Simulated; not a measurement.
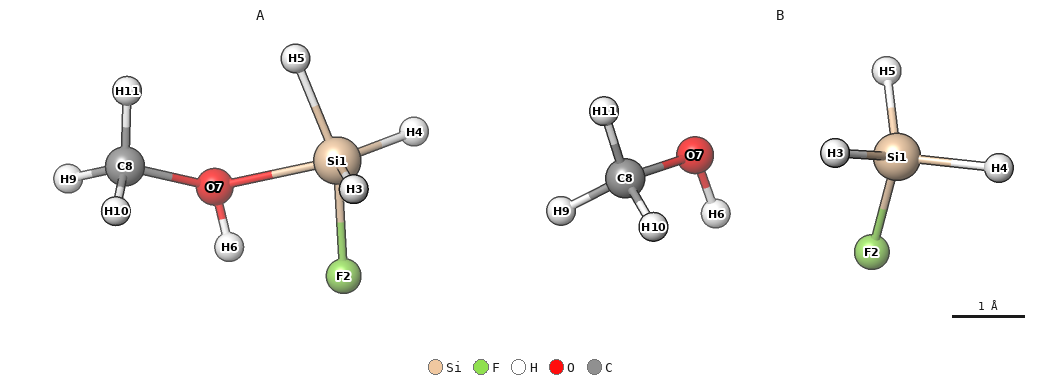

Two geometries of CH7FOSi (started from a transition state, displaced along its imaginary mode), drawn at one scale. One is the start of a relaxation, the other its converged end. Style: ball-and-stick. Shown at a tilt.

Computed with an electronic-structure code, RKS PBE0-D4/def2-TZVP. (force threshold 0.005 eV/Å; at most 200 steps)

Q: Which geometry has the lower energy?

A: Structure B is the relaxed one. After 30 accepted moves (32 points after the start) the energy has fallen by 124.6 kJ/mol. Largest force component: 5.4 eV/Å at the start, 0.0027 eV/Å at the end. The line search rejected the trial steps at points 14, 20 of the run, counted from 0. H4 moves most after the best rigid fit: 1.72 Å. By element the largest moves are H 1.72 Å, O 0.72 Å, Si 0.56 Å, F 0.49 Å, C 0.36 Å. Among the contacts that change: Si1–O7 1.898 → 2.960 Å, Si1–H6 2.091 → 2.972 Å, H6–O7 0.865 → 0.961 Å, Si1–H5 1.563 → 1.477 Å. Bonds break: Si1–O7 (1.90 → 2.96 Å). Among the angles between lasting bonds that change: F2–Si1–H5 160.5° → 109.7°, F2–Si1–H3 91.1° → 109.4°, H3–Si1–H5 96.8° → 112.6°.

Timing: the PBE0-D4/def2-TZVP run behind this (11 atoms in its input) took 55 s of wall time on 4 threads (processor not recorded). The program was a development build.
